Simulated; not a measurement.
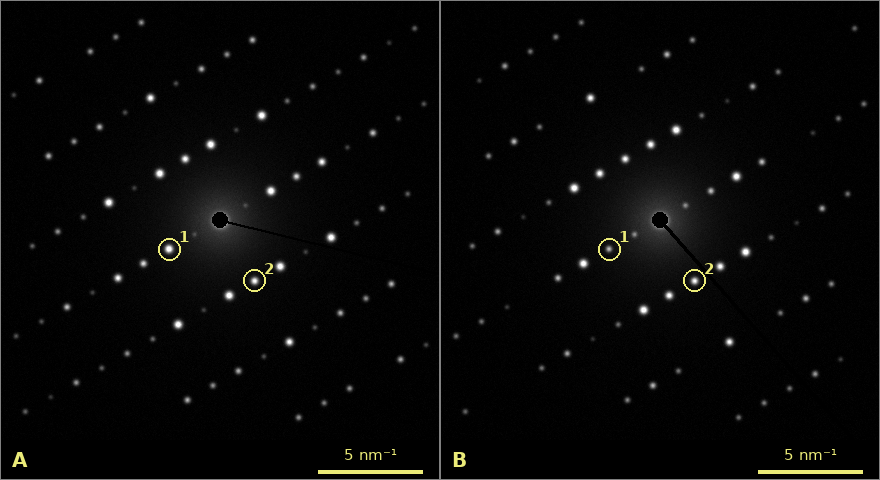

Kinematic electron diffraction patterns (200 kV, B = 0.5 Å², same scale) along [1-10] of the run's own cell, for the start and the end of one relaxation of Si2As with DFT, PAW plane waves, r2scan. k mesh 7×7×7. The start is a generated model structure, and the relaxation ends in the nearest stationary point of its symmetry, not necessarily the ground state. Spot 1 is 0 0 -2 and spot 2 is 1 1 1 in both.

Start structure:

```
Si As
1.0
     0.00000    4.16936    0.00000
     4.16936    0.00000    0.00000
     2.08468    2.08468   -7.05459
Si As
4 2
Direct
  0.50000 0.00000 0.00000
  0.00000 0.50000 0.00000
  0.32500 0.32500 0.35000
  0.67500 0.67500 0.65000
  0.13600 0.13600 0.72800
  0.86400 0.86400 0.27200
```

Question: Which pattern belongs to the start structure, and which to the relaxed one?

Answer: B is the start: its cell gives d(1) = 3.527 Å, d(2) = 2.948 Å and an angle of 90.0°. The spot positions hardly differ, so the intensities decide: those computed from the start structure match B, and A is the relaxed structure.

Question: Name reflections whose intensity changes strongly on relaxation.

Answer: 1 1 3 goes from 100 to 0.46 % of the strongest spot; 1 1 -2 goes from 2.9 to 97 % of the strongest spot; 0 0 6 goes from 0.38 to 19 % of the strongest spot.

Question: Summarise the relaxation behind the change.

Answer: The cell was held fixed; with the mean shift removed, the atoms moved by up to 1.48 Å relative to the cell; the space group stayed I4/mmm (No. 139); the free energy fell by 340 meV an atom.

The run behind this (6 atoms in its input) took 3 min on 2 threads of Intel Xeon Platinum 8488C (Sapphire Rapids), with a peak memory of 0.83 GiB. Launch command: `dft run input.yaml --threads 2 --pin off --max-ram 2560MiB --backend cpu --events-out ev --progress --plain --runs-dir out`. The host was shared with other jobs. The program was a development build.
